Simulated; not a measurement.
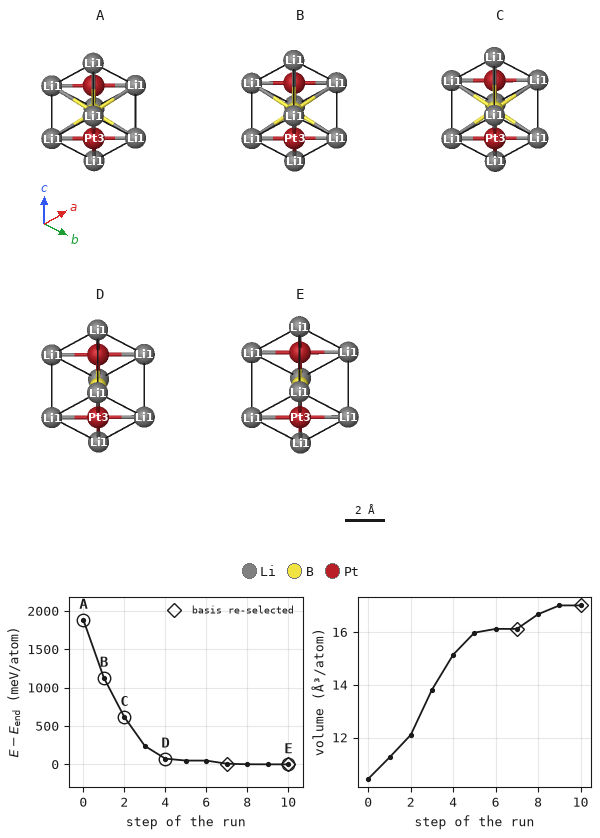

Frames of a relaxation of solid LiBPt (a generated structure, set up in P4/mmm) (coarse preliminary run), marked on the history of the run. A ball-and-stick model of the cell of the calculation, seen from a free direction.

The calculation used DFT PBE, scalar-relativistic, plane waves, PAW.

Input
```yaml
crystal:
  lattice:
    - [3.09605501, 0.0, 0.0]
    - [0.0, 3.09605501, 0.0]
    - [0.0, 0.0, 3.26539635]
  atoms:
    - { symbol: Li, position: [0.0, 0.0, 0.0] }
    - { symbol: B, position: [0.5, 0.5, 0.5] }
    - { symbol: Pt, position: [0.5, 0.5, 0.0] }
basis:
  ecutwfc: 420
kpoints:
  mp_grid: { grid: [6, 6, 6] }
hamiltonian:
  xc: pbe
scf:
  occupations: { method: gaussian, width: 0.1 }
  lower_state_search: "off"
output:
  forces: true
  stress: true
  eigenvalues: true
relax:
  adjacent_minimum: "off"
  f_tol: 0.04
  max_steps: 70
  cell: { stress_tol: 0.4 }
```

Launched with:
```bash
dft run input.yaml --threads 1 --pin off --max-ram 2560MiB --backend cpu --events-out ev --progress --plain --runs-dir out
```

What happens along the run?

After 8 accepted moves (10 points after the start) the energy has fallen by 1884 meV per atom. All forces vanish by symmetry, so only the cell relaxes. The pressure goes from 118.39 to −0.07 GPa. The SCF was repeated twice at an unchanged geometry on a basis and grid sized afresh for the cell, which shifted the energy by 40.4 meV per atom at most. No atom moves by more than 0.005 Å relative to the cell. The drawn cell changes as follows: a = b 3.096 → 3.566 Å (+15.2 %), c 3.265 → 4.015 Å (+22.9 %); the volume changes by +63.1 %. Some distances before and after: Li1–B2 2.731 → 3.223 Å, B2–Pt3 1.633 → 2.007 Å, Li1–Pt3 2.189 → 2.521 Å. The space group stays P4/mmm (No. 123). Energy changes below include the shifts from bases selected anew. From step 0 to 1: volume +7.8 %, energy −756 meV per atom. From step 1 to 2: volume +7.6 %, energy −512 meV per atom. From step 2 to 4: volume +25.2 %, energy −542 meV per atom. From step 4 to 10: volume +12.3 %, energy −74.3 meV per atom.

```json
{"step": "0", "E − E(0), meV/atom": "0.00", "pressure, GPa": "118.39", "volume, Å³/atom": "10.434", "note": ""}
{"step": "1", "E − E(0), meV/atom": "-755.55", "pressure, GPa": "81.08", "volume, Å³/atom": "11.245", "note": ""}
{"step": "2", "E − E(0), meV/atom": "-1267.61", "pressure, GPa": "52.97", "volume, Å³/atom": "12.099", "note": ""}
{"step": "3", "E − E(0), meV/atom": "-1644.60", "pressure, GPa": "25.78", "volume, Å³/atom": "13.815", "note": ""}
{"step": "4", "E − E(0), meV/atom": "-1810.08", "pressure, GPa": "8.53", "volume, Å³/atom": "15.145", "note": ""}
{"step": "5", "E − E(0), meV/atom": "-1835.08", "pressure, GPa": "1.10", "volume, Å³/atom": "15.979", "note": ""}
{"step": "6", "E − E(0), meV/atom": "-1835.48", "pressure, GPa": "0.01", "volume, Å³/atom": "16.122", "note": ""}
{"step": "7", "E − E(0), meV/atom": "-1875.91", "pressure, GPa": "3.69", "volume, Å³/atom": "16.122", "note": "same geometry, new basis"}
{"step": "8", "E − E(0), meV/atom": "-1883.25", "pressure, GPa": "1.08", "volume, Å³/atom": "16.679", "note": ""}
{"step": "9", "E − E(0), meV/atom": "-1884.04", "pressure, GPa": "-0.05", "volume, Å³/atom": "17.013", "note": ""}
{"step": "10", "E − E(0), meV/atom": "-1884.42", "pressure, GPa": "-0.07", "volume, Å³/atom": "17.013", "note": "same geometry, new basis"}
```

The PBE cell relaxation behind this (3 atoms in its input) took 14 s of wall time on one thread of Intel Xeon 6975P-C (Granite Rapids), with a peak memory of 0.4 GiB. The host was shared with other jobs. The program was a development build.
